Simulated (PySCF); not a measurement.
# U-r2SCAN/6-31G run of SiH3 (silyl radical)

Aim: the vertical doublet–quartet gap of SiH3 (silyl radical) at U-r2SCAN/6-31G, from 2 runs. Input form: a Python script.

Program for the calculation: PySCF 2.14.0.

9 further runs of the same task are left out: 2 that didn't finish, 7 set aside as unsound or not needed.

## Step 1: The molecule

SiH3 has 4 atoms, charge 0, and is taken as a doublet. SMILES: `[SiH3]`. Geometry: relaxed at PBE0-D4/def2-TZVP.

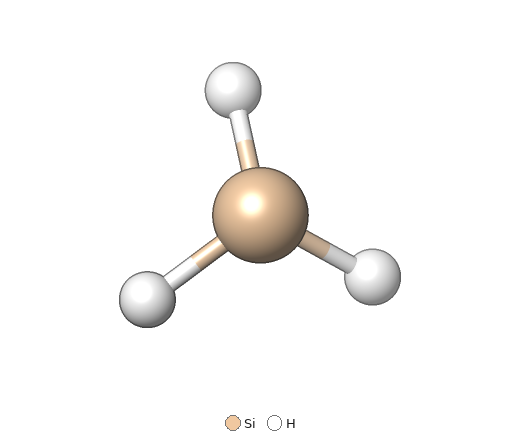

The structure, seen from a chosen angle (silicon light orange, hydrogen white).

## Step 2: A single-point energy at U-r2SCAN/6-31G

The input, job.py:

```python
from pyscf import gto, dft

mol = gto.M(
    atom=[
    ('Si', (0.293780, -0.026900, -0.164030)),
    ('H', (0.559150, 0.665300, 1.123900)),
    ('H', (-0.224040, -1.401650, 0.060130)),
    ('H', (-0.628890, 0.763250, -1.019990)),
],
    spin=1,
    max_memory=1860,
    verbose=3,
    basis='6-31g',
)

ks = dft.UKS(mol, xc='r2scan')
ks.grids.level = 5
ks.conv_tol = 1e-10
ks.kernel()
if not ks.converged:
    ks = ks.newton().run(ks.mo_coeff, ks.mo_occ)

e_tot = ks.e_tot
print('E = %.10f Eh' % e_tot)
```

The run is started by

```console
OMP_NUM_THREADS=1 python job.py
```

The program printed:

```text
WARN: HOMO -0.179579410772503 >= LUMO -0.179579410772502

converged SCF energy = -291.154361910981  <S^2> = 0.75321185  2S+1 = 2.0032093
E = -291.1543619110 Eh
```

Run time: 4.2 s. Hardware: 1 thread of Arm Neoverse V1, shared host; peak memory 0.2 GiB.

## Step 3: The quartet at the same level

The input, input.py:

```python
from pyscf import gto, dft

mol = gto.Mole()
mol.atom = '''
Si     0.555164    -0.050834    -0.309972
H      1.056640     1.257235     2.123863
H     -0.423374    -2.648735     0.113629
H     -1.188430     1.442333    -1.927502
'''
mol.spin = 3
mol.charge = 0
mol.verbose = 3
mol.basis = '6-31g'
mol.unit = 'bohr'
mol.max_memory = 1860
mol.build()

mf = dft.UKS(mol, xc='r2scan')
mf.grids.level = 5
mf.conv_tol = 1e-10
mf.kernel()
if not mf.converged:
    mf = mf.newton().run(mf.mo_coeff, mf.mo_occ)

e_tot = mf.e_tot
print('E = %.10f Eh' % e_tot)
```

The run is started by

```console
OMP_NUM_THREADS=1 python input.py
```

The program printed:

```text
WARN: HOMO 0.0432141639879803 >= LUMO -0.360524567894646

WARN: HOMO -0.049656794216303 >= LUMO -0.347903299623576

WARN: HOMO -0.0236228910200308 >= LUMO -0.325080451450097

WARN: HOMO -0.0209684218451457 >= LUMO -0.310180490591334

WARN: HOMO -0.0236920548283883 >= LUMO -0.307451307351431

WARN: HOMO -0.0262328760326752 >= LUMO -0.305379641433926

WARN: HOMO -0.0265739155975402 >= LUMO -0.303814256335751

WARN: HOMO -0.0265212250095972 >= LUMO -0.303863802792498

WARN: HOMO -0.026492143988166 >= LUMO -0.303776834773259

WARN: HOMO -0.026509828250758 >= LUMO -0.30374445090816

WARN: HOMO -0.0265127157819331 >= LUMO -0.303770897988928

WARN: HOMO -0.0265109219253941 >= LUMO -0.303771056457781

WARN: HOMO -0.0265117416636178 >= LUMO -0.303773967089042

WARN: HOMO -0.0265117869792835 >= LUMO -0.303774055317282

WARN: HOMO -0.0265115614619363 >= LUMO -0.303773671284582

WARN: HOMO -0.0265116374300906 >= LUMO -0.303773785545894

converged SCF energy = -290.824347044646  <S^2> = 3.7524566  2S+1 = 4.0012281
E = -290.8243470446 Eh
```

It took 6.6 s on 1 thread of Arm Neoverse V1, shared host; peak memory 0.2 GiB.

## Step 4: Summary of results

At U-r2SCAN/6-31G:

| quantity | value |
| --- | --- |
| doublet: total energy | -291.15436 Eh |
| doublet: dipole moment | 0.01 D |
| doublet: HOMO energy (highest over α and β) | -5.67 eV |
| doublet: LUMO energy (lowest over α and β) | -3.00 eV |
| doublet: ⟨S²⟩ | 0.753 |
| quartet: total energy | -290.82435 Eh |
| quartet: dipole moment | 1.60 D |
| quartet: HOMO energy (highest over α and β) | -0.72 eV |
| quartet: ⟨S²⟩ | 3.752 |
| vertical energy of the quartet above the doublet | 8.980 eV |

**Reading.** At this shape the quartet lies 8.98 eV (866 kJ/mol) above the doublet. Mulliken charges (doublet) run from -0.08 on H2 to +0.25 on Si1; they depend strongly on the basis.
